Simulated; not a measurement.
**Single-point calculation, with input and output: WS2**

The run: single-point calculation of WS2 (P4/nmm, 6 atoms in the cell). Method and program: DFT, PBE, plane waves, norm-conserving potentials, Ueff = 8 eV on W d.

The structure was made by swapping elements on the sites of another compound; it need not be a known phase. The run did not end well.

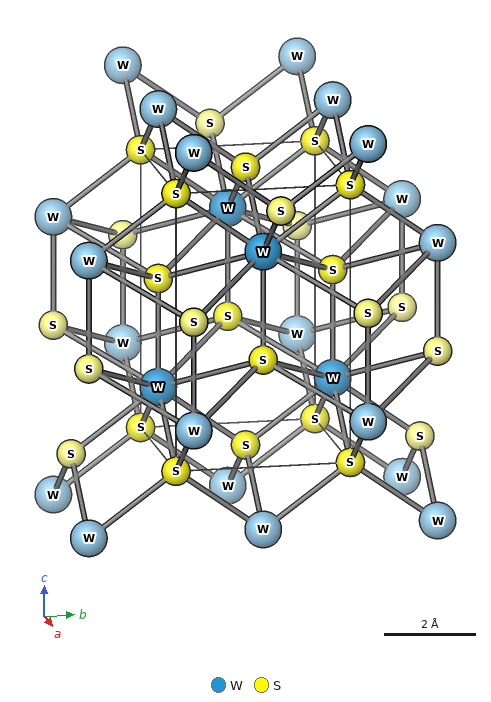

Figure 1. The structure (ball-and-stick view of the cell of the calculation, seen slightly off an axis; neighbours outside the cell are drawn fainter).

**Input**
```yaml
crystal:
  lattice:
    - [3.9281951975, 0.0, 0.0]
    - [0.0, 3.9281951975, 0.0]
    - [0.0, 0.0, 6.3334178694]
  atoms:
    - { symbol: W, position: [0.0, 0.5, 0.7746233631] }
    - { symbol: W, position: [0.5, 0.0, 0.2253766369] }
    - { symbol: S, position: [0.0, 0.0, 0.0] }
    - { symbol: S, position: [0.5, 0.5, 0.0] }
    - { symbol: S, position: [0.0, 0.5, 0.3846362911] }
    - { symbol: S, position: [0.5, 0.0, 0.6153637089] }
basis:
  xc_grid: 3
kpoints:
  mp_grid: { grid: [10, 10, 6] }
hamiltonian:
  xc: pbe
  pseudopotentials: { kind: nc }
  hubbard: { sites: [{ species: W, l: d, u_eff: 8.0 }], double_counting: amf }
scf:
  occupations: { method: gaussian, width: 0.1 }
output:
  forces: true
  eigenvalues: true
  stress: true
```

Command:
```bash
dft run input.yaml --threads 1 --pin off --max-ram 2560MiB --backend cpu --events-out ev --progress --plain --runs-dir out
```

**Log**
```
Engine: dft, x86_64-unknown-linux-gnu
Pseudopotentials: kind: nc
Pseudopotential: W, nc, valence charge 14, recommended cutoff 1006.821291 eV (normal), W.nc.paw (PseudoDojo's, or run here from an input of PseudoDojo's: the run reads no file of this project's for it)
Pseudopotential: S, nc, valence charge 6, recommended cutoff 770 eV (normal), S.nc.paw (PseudoDojo's, or run here from an input of PseudoDojo's: the run reads no file of this project's for it)
Functional definition: PBE
  parameter kappa = 0.804
  parameter beta = 0.06672455060314922
  exchange = pbe_x(kappa = kappa, mu = beta*pi^2/3)
  correlation = pbe_c(beta = beta)
Crystal: 6 atoms, lattice volume = 97.729 Å³
Basis set: ecut = 1006.821291 eV, 7029 PW (Γ), exchange–correlation on 135×135×216 points (27 copies of the dense FFT grid, shifted against one another)
Bands: 32, of which v1, the nominal top of the filled ones, is band 26 counted from 1 (25 counted from 0)
Symmetry: 16 space group operations
Space group: P4/nmm (ITA 129), of the structure as read, at distance tolerance 4.6e-5 Å
k-points: 84 of 600
Non-local potential: W, projectors of the file, l = 0: 2, l = 1: 2, l = 2: 2, l = 3: 2
Non-local potential: S, projectors of the file, l = 0: 2, l = 1: 2, l = 2: 2
Initial density: superposition of atomic densities (chi_scale 0.1, normalization cell, long waves of neutral atoms under a Hubbard term (reshape's long-wave potential 0.00 eV rms, cloud 2.67 Å wide))
Initial wavefunctions: pseudopotential atomic-orbital guess
Functional: x = pbe(κ = 0.804, μ = 0.2195149727645171), c = pbe(β = 0.06672455060314922)
iter 1 solved again at ethr=2.73e-3 eV; its pass at ethr=3.10e-3 eV (dr2=1.42e0 eV) is discarded
SCF iter   1: F=—  HF=-5324.912926 eV  |F-HF|=—  |Δ(HF+E_count)|=         —  Δρ=4.39e-2  dr2=1.43e0  ethr=2.73e-3  ⟨swp⟩=1.0  Hψ=16187  notcnv=0
preconditioner: auto → Kerker (q_TF=auto, 2.456 Å⁻¹)  [metal: Δε(μ)=0.013 eV  Ē_g=7.839 eV  σ=0.100 eV  W_gap=0.07  n_scr=20 (ndim 8)  ℏωp=22.5 eV  f_vac=0.000  D(μ)=5.56/eV (n_scr^D=50)]
SCF iter   2: F=—  HF=-5325.078885 eV  |F-HF|=—  |Δ(HF+E_count)|=   1.66e-1  Δρ=3.01e-2  dr2=6.81e-1  ethr=2.73e-3  ⟨swp⟩=2.0  Hψ=3366  notcnv=0  defer=1
SCF iter   3: F=—  HF=-5325.684424 eV  |F-HF|=—  |Δ(HF+E_count)|=   6.06e-1  Δρ=1.64e-2  dr2=4.28e-1  ethr=1.31e-3  ⟨swp⟩=3.0  Hψ=4336  notcnv=0  defer=79
SCF iter   4: F=—  HF=-5325.870072 eV  |F-HF|=—  |Δ(HF+E_count)|=   1.86e-1  Δρ=1.14e-2  dr2=2.41e-1  ethr=8.24e-4  ⟨swp⟩=3.0  Hψ=4281  notcnv=0  defer=85
SCF iter   5: F=—  HF=-5326.007485 eV  |F-HF|=—  |Δ(HF+E_count)|=   1.37e-1  Δρ=7.67e-3  dr2=4.08e-2  ethr=4.63e-4  ⟨swp⟩=3.1  Hψ=4975  notcnv=0  defer=108
SCF iter   6: F=—  HF=-5326.078403 eV  |F-HF|=—  |Δ(HF+E_count)|=   7.09e-2  Δρ=7.01e-3  dr2=2.58e-2  ethr=7.85e-5  ⟨swp⟩=2.9  Hψ=5099  notcnv=0  defer=99
SCF iter   7: F=—  HF=-5326.185244 eV  |F-HF|=—  |Δ(HF+E_count)|=   1.07e-1  Δρ=6.74e-3  dr2=4.44e-2  ethr=4.96e-5  ⟨swp⟩=2.2  Hψ=5283  notcnv=0  defer=96
SCF iter   8: F=—  HF=-5326.211966 eV  |F-HF|=—  |Δ(HF+E_count)|=   2.67e-2  Δρ=5.64e-3  dr2=1.62e-2  ethr=4.96e-5  ⟨swp⟩=2.4  Hψ=4332  notcnv=0  defer=93
SCF iter   9: F=—  HF=-5326.265086 eV  |F-HF|=—  |Δ(HF+E_count)|=   5.31e-2  Δρ=4.62e-3  dr2=1.35e-2  ethr=3.12e-5  ⟨swp⟩=2.6  Hψ=5521  notcnv=0  defer=92
SCF iter  10: F=—  HF=-5325.829156 eV  |F-HF|=—  |Δ(HF+E_count)|=   4.36e-1  Δρ=1.89e-2  dr2=2.94e-1  ethr=2.59e-5  ⟨swp⟩=3.9  Hψ=8625  notcnv=0  defer=101  recentre
SCF iter  11: F=—  HF=-5326.247222 eV  |F-HF|=—  |Δ(HF+E_count)|=   4.18e-1  Δρ=5.67e-3  dr2=5.73e-2  ethr=2.59e-5  ⟨swp⟩=3.1  Hψ=8237  notcnv=0  defer=115
SCF iter  12: F=—  HF=-5326.243845 eV  |F-HF|=—  |Δ(HF+E_count)|=   3.38e-3  Δρ=4.19e-3  dr2=1.20e-2  ethr=2.59e-5  ⟨swp⟩=2.0  Hψ=3961  notcnv=0  defer=113
SCF iter  13: F=—  HF=-5326.274690 eV  |F-HF|=—  |Δ(HF+E_count)|=   3.08e-2  Δρ=1.25e-3  dr2=7.71e-4  ethr=2.30e-5  ⟨swp⟩=3.1  Hψ=6063  notcnv=0  defer=113
SCF iter  14: F=—  HF=-5326.276887 eV  |F-HF|=—  |Δ(HF+E_count)|=   2.20e-3  Δρ=6.67e-4  dr2=2.13e-4  ethr=1.48e-6  ⟨swp⟩=2.0  Hψ=5517  notcnv=0  defer=105
SCF iter  15: F=—  HF=-5326.277524 eV  |F-HF|=—  |Δ(HF+E_count)|=   6.36e-4  Δρ=2.56e-4  dr2=4.06e-5  ethr=4.09e-7  ⟨swp⟩=2.6  Hψ=4902  notcnv=0  defer=105
SCF iter  16: F=—  HF=-5326.277637 eV  |F-HF|=—  |Δ(HF+E_count)|=   1.14e-4  Δρ=6.15e-5  dr2=2.39e-6  ethr=7.80e-8  ⟨swp⟩=3.1  Hψ=5350  notcnv=0  defer=105
```

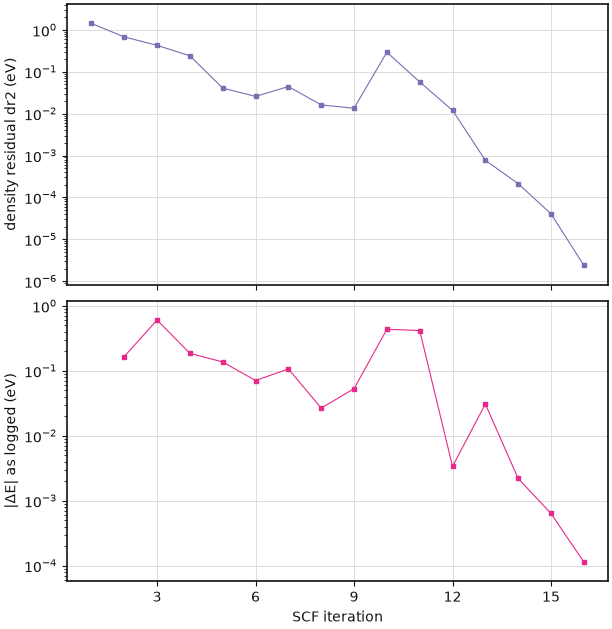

Figure 2. Convergence of the self-consistent field: density residual dr2 and size of the energy change against the SCF iteration. The run ended after 16 iterations.

```
Error: SIGTERM received: cancelled by the caller after 16 completed SCF iterations
```

**Outcome**

| quantity | value |
| --- | --- |
| outcome | stopped at the time limit |
| space group (tolerance 0.01 Å) | P4/nmm (129) |
| hardware | 1 thread of Intel Xeon @ 2.50GHz (Skylake/Cascade Lake), 192 GiB of memory available, shared host |
| wall time | 1.9 min |
| peak memory | 1.3 GiB |

Settings chosen away from the usual ones: basis.xc_grid set to 3; hamiltonian.pseudopotentials set to {"kind": "nc"}; hamiltonian.hubbard set to {"sites": [{"species": "W", "l": "d", "u_eff": 8.0}], "double_counting": "amf"}; basis.ecutwfc removed. The run was cut off by its time limit, so the output is incomplete.
